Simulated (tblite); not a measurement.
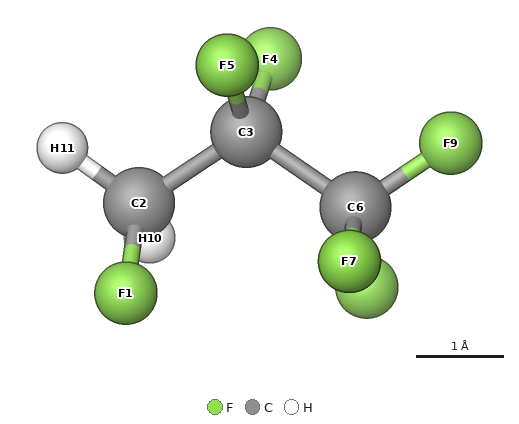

Figure 1. The structure as given in the input (ball-and-stick view, seen at a tilt; atoms are numbered from 1 in the order of the input). Bond lengths as drawn: C–C 1.53 to 1.56 Å, C–F 1.33 to 1.36 Å and C–H 1.10 Å.

## C3H2F6: molecular dynamics

The run: molecular dynamics of C3H2F6 (1,1,1,2,2,3-hexafluoropropane). Method and program: GFN2-xTB Langevin dynamics, gas phase (tblite 0.8.0).

**Input file**
```
{"job": {"kind": "md", "xc": "GFN2-xTB", "basis": "xTB", "temperature": 300, "steps": 2000, "every": 50}, "charge": 0, "multiplicity": 1}
F      1.245161     1.437780    -0.495158
C      1.289190     0.088856    -0.353571
C      0.083331    -0.405838     0.454057
F      0.007597    -1.752277     0.338246
F      0.226204    -0.147025     1.770142
C     -1.269476     0.196433    -0.024816
F     -1.400864     1.463133     0.345593
F     -1.351794     0.143866    -1.356889
F     -2.298365    -0.485214     0.468420
H      1.264892    -0.363566    -1.351103
H      2.209550    -0.173477     0.179116
```

The first line tells a small driver script what to run in tblite; the rest is the geometry in Å.

Run as:
```bash
OMP_NUM_THREADS=1 python <driver script> task.json out
```

**Output**
```
t/fs     T/K      E/eV
    0.0   263.2   -974.88746
   25.0   160.3   -974.73535
   50.0   224.7   -974.66688
   75.0   187.9   -974.70500
  100.0   151.0   -974.60872
  125.0   190.4   -974.55465
  150.0   215.3   -974.34203
  175.0   384.2   -974.58480
  200.0   346.3   -974.45634
  225.0   486.7   -974.57020
  250.0   365.5   -974.62835
  275.0   350.3   -974.54740
  300.0   423.5   -974.36430
  325.0   366.0   -974.43495
  350.0   326.7   -974.37852
  375.0   426.6   -974.48127
  400.0   375.3   -974.46578
  425.0   281.4   -974.42134
  450.0   280.5   -974.23547
  475.0   348.2   -974.48337
  500.0   401.0   -974.48904
  525.0   335.2   -974.50093
  550.0   270.3   -974.53509
  575.0   293.3   -974.42989
  600.0   463.1   -974.55379
  625.0   479.0   -974.46658
  650.0   331.8   -974.46049
  675.0   464.0   -974.54311
  700.0   394.6   -974.61157
  725.0   453.6   -974.60915
  750.0   377.9   -974.47401
  775.0   277.0   -974.29279
  800.0   362.1   -974.44250
  825.0   272.0   -974.25634
  850.0   220.1   -974.17135
  875.0   372.3   -974.39497
  900.0   321.8   -974.37549
  925.0   290.0   -974.38574
  950.0   442.2   -974.47751
  975.0   571.7   -974.40351
 1000.0   318.0   -974.30279
```

**Trajectory as extended XYZ (Å, eV, eV/Å), 19 of the 41 frames kept, from step=0 to step=40**
```
11
Properties=species:S:1:pos:R:3:forces:R:3 step=0 time_fs=0.0 energy=-974.88746 temperature=263.2
F     1.2452    1.4378   -0.4952   -0.0031   0.0013  -0.0004
C     1.2892    0.0889   -0.3536   -0.0016   0.0018   0.0004
C     0.0833   -0.4058    0.4541    0.0018  -0.0052  -0.0013
F     0.0076   -1.7523    0.3382    0.0002  -0.0058  -0.0059
F     0.2262   -0.1470    1.7701   -0.0029  -0.0002  -0.0020
C    -1.2695    0.1964   -0.0248    0.0035   0.0018  -0.0003
F    -1.4009    1.4631    0.3456    0.0030  -0.0003   0.0006
F    -1.3518    0.1439   -1.3569   -0.0018  -0.0032   0.0025
F    -2.2984   -0.4852    0.4684    0.0011   0.0074   0.0013
H     1.2649   -0.3636   -1.3511    0.0020  -0.0046   0.0056
H     2.2096   -0.1735    0.1791   -0.0023   0.0070  -0.0005
11
Properties=species:S:1:pos:R:3:forces:R:3 step=2 time_fs=50.0 energy=-974.66688 temperature=224.7
F     1.2921    1.4385   -0.4132   -0.3842   0.1815   0.1438
C     1.2926    0.0793   -0.3267   -0.3553   0.3760  -1.1356
C     0.0643   -0.4251    0.4610    0.8779   1.8199   0.0071
F     0.0058   -1.7396    0.4880   -0.1415  -0.8566  -0.0524
F     0.3291    0.0087    1.7164   -0.6533  -0.1947   0.6391
C    -1.2886    0.1786   -0.0494    0.2215  -0.5233  -0.2988
F    -1.5062    1.4276    0.2805    0.3982   0.5845   0.0359
F    -1.3433    0.0471   -1.3758    0.3956   0.3472  -0.5699
F    -2.3298   -0.4973    0.3651   -0.7132  -0.8008   0.8528
H     1.3134   -0.2665   -1.3577   -0.1578  -0.3724  -0.2297
H     2.2145   -0.1567    0.1616    0.5121  -0.5613   0.6077
11
Properties=species:S:1:pos:R:3:forces:R:3 step=4 time_fs=100.0 energy=-974.60872 temperature=151.0
F     1.3979    1.3367   -0.3513    0.2186  -0.3201  -0.0385
C     1.2025   -0.0241   -0.3760    2.7635   0.4716  -1.1500
C     0.0506   -0.3297    0.4578   -0.5298  -2.1066   1.1190
F    -0.0474   -1.7352    0.5289   -0.0791   1.1738  -0.0286
F     0.1523    0.0889    1.7320    0.1663  -0.0576  -0.0445
C    -1.2597    0.2041   -0.0959   -0.3134  -0.8605  -0.0464
F    -1.3924    1.4765    0.1360   -0.3159   0.9276   0.1996
F    -1.3716    0.0115   -1.4107   -0.0347  -0.0777  -0.1644
F    -2.2255   -0.4816    0.5030   -0.7297   0.1701  -0.0321
H     1.0656   -0.3075   -1.4275   -0.3262   0.0014   0.0185
H     2.1520   -0.5565   -0.0600   -0.8197   0.6779   0.1673
11
Properties=species:S:1:pos:R:3:forces:R:3 step=7 time_fs=175.0 energy=-974.58480 temperature=384.2
F     1.6816    1.2485   -0.4812   -0.6706  -0.1261   0.1908
C     1.2265   -0.0392   -0.5546   -0.4864   0.3215  -1.4391
C     0.0526   -0.3714    0.4339    0.4989   1.1725  -0.2231
F    -0.1912   -1.6839    0.3808    0.4713  -0.6299   0.3892
F     0.3329    0.0201    1.7141   -0.0055  -0.5632  -0.6888
C    -1.3220    0.2212    0.0285   -0.2683   1.0344  -0.1679
F    -1.4152    1.5768    0.1495    0.0706  -1.2483   0.0007
F    -1.5463   -0.0868   -1.2451    0.0654   0.2056  -0.4805
F    -2.3126   -0.3557    0.6965    0.1369   0.3466   0.3641
H     0.9123   -0.2127   -1.6569    0.0676   0.2134   1.5577
H     2.1198   -0.6195   -0.3918    0.1202  -0.7265   0.4969
11
Properties=species:S:1:pos:R:3:forces:R:3 step=9 time_fs=225.0 energy=-974.57020 temperature=486.7
F     1.4519    1.2455   -0.6896   -0.2772   0.2403  -0.1446
C     1.1948   -0.0878   -0.7079    1.0630   0.2405   2.9490
C     0.0584   -0.4030    0.3725    1.5528  -0.6185  -1.2963
F    -0.0239   -1.7801    0.4318   -0.4269   0.8836  -0.2103
F     0.4292   -0.0308    1.6013    0.0827   0.2089   0.0079
C    -1.2891    0.2572    0.0436   -1.4501  -0.6399   0.6802
F    -1.3651    1.5411    0.3202    0.7785   0.6397  -0.6207
F    -1.7342    0.0178   -1.2007    0.5374   0.2252   0.3354
F    -2.2202   -0.2416    0.8776   -0.1603  -0.6943  -0.0659
H     0.9683   -0.3737   -1.6896   -0.6066  -0.5636  -1.2674
H     2.1684   -0.5489   -0.3358   -1.0933   0.0781  -0.3673
11
Properties=species:S:1:pos:R:3:forces:R:3 step=11 time_fs=275.0 energy=-974.54740 temperature=350.3
F     1.3581    1.2146   -0.8930    0.2862   0.7565   0.2209
C     1.0035   -0.0611   -0.7439   -1.2357   0.0076  -3.1251
C     0.0702   -0.3611    0.3652    0.1763  -0.4777   1.1940
F    -0.0061   -1.7194    0.3139   -0.2966  -0.0787   0.6825
F     0.5664    0.0190    1.5897   -0.3997  -0.4925  -0.6502
C    -1.3324    0.2234    0.1778    0.0829   0.0540   0.5114
F    -1.2501    1.5434    0.3033   -0.4701   0.0848   0.2799
F    -1.7327   -0.0220   -1.0609   -0.5590  -0.1887  -0.1837
F    -2.2120   -0.2963    1.0526    0.2852   0.5307  -0.5705
H     0.4495   -0.3559   -1.7406    0.7896   0.3417   1.3997
H     1.8394   -0.7002   -0.6667    1.3410  -0.5377   0.2410
11
Properties=species:S:1:pos:R:3:forces:R:3 step=13 time_fs=325.0 energy=-974.43495 temperature=366.0
F     1.3936    1.2911   -0.7853   -0.7209  -1.8143  -0.5483
C     0.9446   -0.0200   -0.9989    1.6247  -1.3641   2.0516
C     0.0657   -0.4479    0.2447   -0.0034   0.3448  -0.2550
F    -0.1174   -1.7850    0.4324    0.0536   0.2458  -0.9075
F     0.7825   -0.1096    1.3234   -0.1640   0.5250   0.4990
C    -1.3690    0.2252    0.2343    1.5778   0.6382  -0.8896
F    -1.2182    1.5518    0.3803   -0.2380  -0.2796  -0.0191
F    -1.9083    0.0299   -0.9955   -0.0305  -0.0571   0.7346
F    -2.1446   -0.2169    1.1727   -0.6463  -0.3197   0.3056
H     0.4431   -0.1935   -1.9257   -0.2869   0.4548  -0.6130
H     1.8466   -0.7825   -0.9020   -1.1661   1.6262  -0.3583
11
Properties=species:S:1:pos:R:3:forces:R:3 step=16 time_fs=400.0 energy=-974.46578 temperature=375.3
F     1.0635    1.3525   -1.0680   -0.1624  -1.4502  -0.3408
C     0.8100   -0.0122   -1.1196   -2.2217   1.1430   0.9418
C     0.1057   -0.4907    0.1837    0.4995   1.1070   0.9022
F     0.0724   -1.8261    0.1240   -0.6925  -0.1450  -0.1378
F     0.7406   -0.2548    1.4118   -0.2429   0.1285  -1.4609
C    -1.2672    0.2486    0.3067    0.2976   0.1682   1.1442
F    -1.1079    1.5630    0.5459    0.2982  -0.4269  -0.3597
F    -2.0172    0.1251   -0.7623   -0.2870  -0.1675  -0.5768
F    -1.9393   -0.2013    1.3556   -0.3814  -0.3869   0.1793
H     0.0338   -0.2780   -1.9017    1.0358   0.5647   0.3172
H     1.6655   -0.6033   -1.1551    1.8571  -0.5348  -0.6088
11
Properties=species:S:1:pos:R:3:forces:R:3 step=18 time_fs=450.0 energy=-974.23547 temperature=280.5
F     0.9176    1.4221   -1.2116    0.1167  -1.4333   0.0936
C     0.9856    0.0536   -1.0152    0.5864   0.0971   2.0425
C     0.1383   -0.4128    0.1910    0.3819  -1.2854   0.9273
F    -0.1420   -1.7625    0.0183    0.5216   0.8725   0.1153
F     0.8666   -0.3333    1.3692   -0.6296  -0.0879  -0.9028
C    -1.1918    0.2455    0.4134   -2.7306   0.1939  -1.2310
F    -1.0706    1.4817    0.8157    0.0261   0.6082  -0.5305
F    -1.9477    0.1667   -0.8480    1.5612   0.5011   2.1632
F    -2.0361   -0.3093    1.2897    0.6840  -0.3607  -0.3862
H     0.5282   -0.5198   -1.8112    0.5477   0.2277  -0.7902
H     2.0226   -0.2673   -0.6010   -1.0655   0.6666  -1.5013
11
Properties=species:S:1:pos:R:3:forces:R:3 step=20 time_fs=500.0 energy=-974.48904 temperature=401.0
F     0.9409    1.3899   -1.0277   -0.0292   0.5693  -0.1552
C     1.1077    0.0679   -0.8793    0.1097  -0.3421   1.3199
C     0.1219   -0.4583    0.2244    1.4568   0.4548  -0.9916
F    -0.1919   -1.7567   -0.0877    0.2429   0.6911   0.5292
F     0.8467   -0.4286    1.3810   -1.1334  -0.2821  -0.1435
C    -1.2488    0.2915    0.2995    0.0202  -0.0018   1.9081
F    -1.3079    1.5111    0.8954    0.5986  -1.0927  -0.0001
F    -1.8025    0.5070   -0.8676   -0.1930  -0.7887  -0.3392
F    -1.9516   -0.5788    1.0979   -0.3840   1.0567  -0.8631
H     0.8582   -0.4331   -1.7900    0.0711  -0.2991  -0.8220
H     2.1557   -0.1148   -0.5154   -0.7597   0.0347  -0.4424
11
Properties=species:S:1:pos:R:3:forces:R:3 step=22 time_fs=550.0 energy=-974.53509 temperature=270.3
F     1.0634    1.4903   -0.9595   -0.5109  -0.2647   0.2736
C     1.0731    0.1250   -0.8092   -1.2126   1.0479  -1.2718
C     0.1398   -0.4592    0.2326   -1.3090   1.1395  -0.5849
F    -0.0665   -1.7027   -0.1984   -0.2822  -1.2185   0.1750
F     0.5967   -0.5024    1.4568    1.0169  -0.3109   1.4477
C    -1.2810    0.2496    0.3704    1.2235   0.2007  -2.1426
F    -1.1306    1.3590    1.0807   -0.5653  -0.2721  -0.1562
F    -1.6987    0.5461   -0.9069    0.1696   0.3422   0.8442
F    -2.1861   -0.5603    0.8294   -0.4743  -0.1933   0.8639
H     0.6757   -0.3214   -1.7530    0.5618   0.3865   0.2089
H     2.0856   -0.0793   -0.6249    1.3825  -0.8572   0.3423
11
Properties=species:S:1:pos:R:3:forces:R:3 step=24 time_fs=600.0 energy=-974.55379 temperature=463.1
F     1.0492    1.5604   -0.7034   -0.5259   0.1036  -0.1384
C     1.0592    0.2081   -0.8098    2.3421   0.2693   0.4656
C     0.1021   -0.4893    0.1143    0.1891  -1.1804   1.3593
F     0.0753   -1.8176   -0.2782   -0.7191   1.1602   0.0597
F     0.6178   -0.5972    1.3992   -0.2640   0.3543  -0.7624
C    -1.2794    0.2584    0.2882   -0.2096  -1.6819  -0.1885
F    -1.1381    1.3145    1.0215    0.4583   1.0878   0.4246
F    -1.7699    0.5763   -0.8905   -0.0719   0.4093  -0.7707
F    -2.2453   -0.4607    0.8827    0.3811  -0.4226  -0.0038
H     0.9995   -0.1047   -1.8334   -0.8121   0.0017  -0.7473
H     2.1268   -0.0636   -0.5515   -0.7680  -0.1013   0.3019
11
Properties=species:S:1:pos:R:3:forces:R:3 step=27 time_fs=675.0 energy=-974.54311 temperature=464.0
F     1.0002    1.7664   -0.2660    0.7963  -1.1580  -0.1954
C     1.2062    0.4491   -0.6683   -1.8799  -0.1570   1.1582
C     0.1141   -0.4292    0.1607    2.3424  -0.1342  -1.6551
F    -0.0608   -1.6218   -0.5225    0.2347   0.6150   0.3084
F     0.5694   -0.7643    1.3666    0.1710   0.0268   0.2370
C    -1.2569    0.1675    0.2445   -0.4958   1.4854  -0.1776
F    -1.3885    1.2453    1.0569    0.1739  -0.7416  -0.6495
F    -1.6121    0.5596   -1.0129   -0.2470  -0.3219   0.9406
F    -2.0394   -0.7750    0.7079   -0.9959  -0.1081  -0.0777
H     0.9457    0.4254   -1.7310    0.1071  -0.2072   0.0756
H     2.1907    0.0099   -0.4421   -0.2068   0.7007   0.0356
11
Properties=species:S:1:pos:R:3:forces:R:3 step=29 time_fs=725.0 energy=-974.60915 temperature=453.6
F     1.0178    1.8824   -0.1704   -0.3503   0.6343   0.3314
C     1.2061    0.5977   -0.4770    0.4591  -0.6806   2.1628
C     0.1614   -0.4099    0.1166    0.0362   1.4678  -0.1103
F     0.2499   -1.4249   -0.7214   -0.4003  -1.3872  -0.4948
F     0.5300   -0.8453    1.3319    0.1874  -0.1318   0.2628
C    -1.3106    0.0870    0.2550   -0.9086  -0.1081  -1.4524
F    -1.4259    1.0380    1.1566    0.0051   0.0210  -0.1963
F    -1.7328    0.5849   -0.9905    0.4963  -0.5807   1.7280
F    -2.1794   -0.9020    0.5868    0.8379   0.7579  -0.3723
H     1.2394    0.5097   -1.5241   -0.0603  -0.2535  -1.4345
H     2.1626    0.2675    0.0024   -0.3026   0.2608  -0.4244
11
Properties=species:S:1:pos:R:3:forces:R:3 step=31 time_fs=775.0 energy=-974.29279 temperature=277.0
F     0.7167    1.8254    0.0370    0.2828   0.0855  -0.4764
C     1.2159    0.5979   -0.2976    0.7353   1.3770  -3.5129
C     0.2114   -0.4087    0.0414   -0.7271  -0.7940   1.5487
F     0.2686   -1.5392   -0.6948   -0.0760   0.4309   0.1519
F     0.5124   -0.7687    1.3439   -0.5359  -0.5235  -0.2107
C    -1.2853    0.1463    0.1387    1.7798  -2.5616  -1.0893
F    -1.3803    1.0183    1.0447   -0.4603   1.3830   2.6632
F    -1.7398    0.7118   -0.9370   -0.4036   0.1005  -1.6857
F    -1.9823   -0.9670    0.3916   -0.7771   0.2689   0.2223
H     1.3996    0.5113   -1.4774   -0.3151   0.6075   2.0045
H     2.1610    0.5138    0.2017    0.4972  -0.3743   0.3843
11
Properties=species:S:1:pos:R:3:forces:R:3 step=33 time_fs=825.0 energy=-974.25634 temperature=272.0
F     0.7658    1.9736    0.1112    0.0436  -0.6328  -0.0614
C     1.1514    0.7452   -0.3320    1.4673  -1.5908   3.8384
C     0.1904   -0.4194    0.1355    0.8221  -0.1527   0.0945
F     0.3061   -1.5395   -0.6272    0.1195   0.4919  -0.6359
F     0.5110   -0.8861    1.3401    0.3524   0.1633   1.0405
C    -1.2379    0.0395    0.1188   -0.9735   0.7339   1.8091
F    -1.4975    0.9644    1.0813    0.4426  -0.1887  -0.1327
F    -1.4630    0.5868   -1.0102   -0.4273   1.5966  -2.6918
F    -2.1922   -0.8424    0.2574   -0.3599  -1.4372   0.4490
H     1.1775    0.7497   -1.3641    0.4322   0.0183  -2.0929
H     2.1823    0.4301    0.2559   -1.9191   0.9983  -1.6169
11
Properties=species:S:1:pos:R:3:forces:R:3 step=36 time_fs=900.0 energy=-974.37549 temperature=321.8
F     0.6323    1.9126    0.1176   -0.6342   0.3246  -0.3205
C     1.0203    0.7343   -0.4336    1.7378   0.8705  -0.7333
C     0.2412   -0.3878    0.1144   -1.5367  -0.3595   1.2909
F     0.3394   -1.5042   -0.6051   -0.1182  -0.1706  -0.9154
F     0.5284   -0.8571    1.3639    0.3934   0.7643   0.0694
C    -1.2802    0.0930    0.1741    1.5674   0.0785  -1.5090
F    -1.5266    0.9637    1.1397   -0.2919  -0.6580  -0.4188
F    -1.5042    0.7209   -1.0597   -0.4545  -0.8567   1.5587
F    -1.9425   -1.0366    0.2672   -1.2976   0.3830   0.0884
H     0.9584    0.7420   -1.5618   -0.1831   0.1867   1.0083
H     2.0542    0.7079   -0.1241    0.8177  -0.5627  -0.1187
11
Properties=species:S:1:pos:R:3:forces:R:3 step=38 time_fs=950.0 energy=-974.47751 temperature=442.2
F     0.7249    1.9454    0.0433    0.1718  -0.1983  -0.0690
C     1.1344    0.7318   -0.4802    0.9507   1.1364   1.8967
C     0.1848   -0.3236    0.0678    1.5001  -1.1078  -0.7811
F     0.3352   -1.4632   -0.7504   -0.3923   1.1214   1.0813
F     0.6273   -0.6463    1.3047   -0.3805  -0.4307  -0.2073
C    -1.3070    0.0846    0.1835    0.7817  -2.3851   0.4098
F    -1.4078    0.7658    1.3080   -0.8459   0.2144  -0.2766
F    -1.7797    0.6534   -0.8765   -0.2851   1.3260  -0.5964
F    -2.0081   -1.0913    0.2455    0.0648   0.6676   0.6632
H     1.0764    0.8527   -1.5167   -0.0756  -0.1398  -1.7495
H     2.2252    0.6075   -0.1318   -1.4898  -0.2042  -0.3710
11
Properties=species:S:1:pos:R:3:forces:R:3 step=40 time_fs=1000.0 energy=-974.30279 temperature=318.0
F     0.9090    2.1073   -0.2930   -0.1611  -1.7883   0.5505
C     1.0198    0.7519   -0.6850    1.1596   1.0382  -0.2141
C     0.2248   -0.3615    0.0972   -0.2652   0.7425   0.0131
F     0.3311   -1.5126   -0.6013    0.2035   0.1684  -0.0946
F     0.6835   -0.6417    1.3460    0.3351   0.3566  -0.6047
C    -1.2764   -0.0604    0.2442   -1.8833   1.9883   1.0398
F    -1.6417    0.5758    1.4511    1.0156  -1.0896  -1.4366
F    -1.6633    0.8575   -0.6774    0.1676  -0.7755   0.1448
F    -2.0735   -1.1127    0.1543    0.4360   0.1766  -0.1344
H     0.8121    0.9168   -1.7801   -0.2238  -1.1935   0.8581
H     2.1021    0.4610   -0.5466   -0.7841   0.3763  -0.1219
```

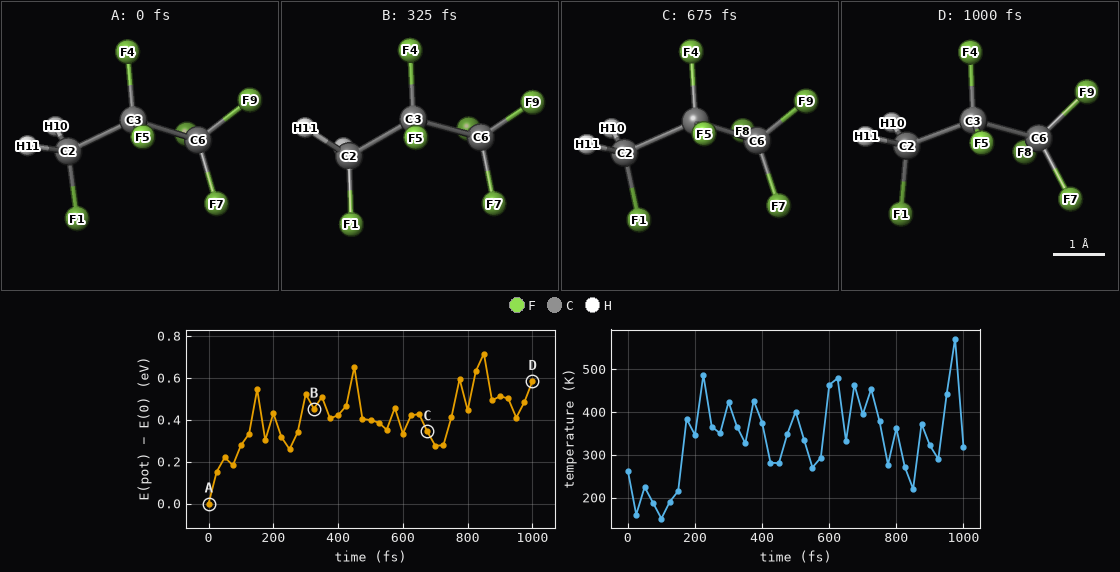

Figure 2. Frames of the molecular dynamics (ball-and-stick, seen at a tilt) above the curves, on which the letters mark them. The trajectory kept here has 41 frames over 1000 fs. The temperature starts at 263 K, ranges from 151 to 572 K and averages 367 K over the second half. The potential energy ends 0.585 eV above its first value. After an unweighted best fit of the last frame on the first, the root-mean-square displacement is 0.24 Å, and F7 has moved furthest (0.41 Å).

**Results in brief**

```csv
quantity,value
outcome,finished
mean temperature over the second half,367 K
trajectory,"41 frames kept, 1000 fs"
hardware,"1 CPU thread, shared host"
wall time,25 s
peak memory,0.19 GiB
```
